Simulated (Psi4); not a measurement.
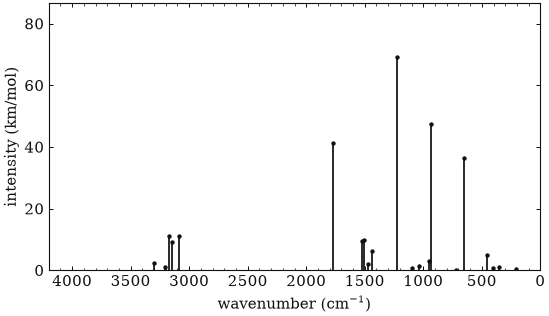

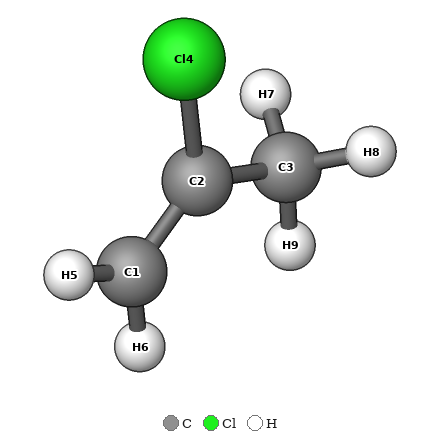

Infrared spectrum of C₃H₅Cl, SMILES C=C(C)Cl. Unscaled harmonic wavenumbers and double-harmonic intensities, CAM-B3LYP/6-31G(d), Psi4 1.11, at a geometry relaxed at this level, isolated molecule.

Which is the highest mode?

Answer. 3298.9 cm⁻¹ (2.4 km/mol).

List the modes.

Answer.
```tsv
cm⁻¹	km/mol
207.7	0.3
348.9	1.0
404.5	0.8
452.3	4.8
653.0	36.4
723.9	0.0
933.0	47.6
952.1	3.1
1039.7	1.5
1095.1	0.6
1225.5	69.3
1440.6	6.3
1468.3	1.9
1507.6	9.7
1525.9	9.6
1767.5	41.2
3084.2	11.0
3150.1	9.1
3172.2	11.3
3208.6	1.1
3298.9	2.4
```

Known limits of this run: double-zeta basis.

Timing: the Psi4 run behind this (9 atoms in its input) took 5 min (wall time) on one thread of Intel Xeon 6975P-C (Granite Rapids). Launch command: `psi4 -n 1 job.in job.out`. The host was shared, so the time is rough.
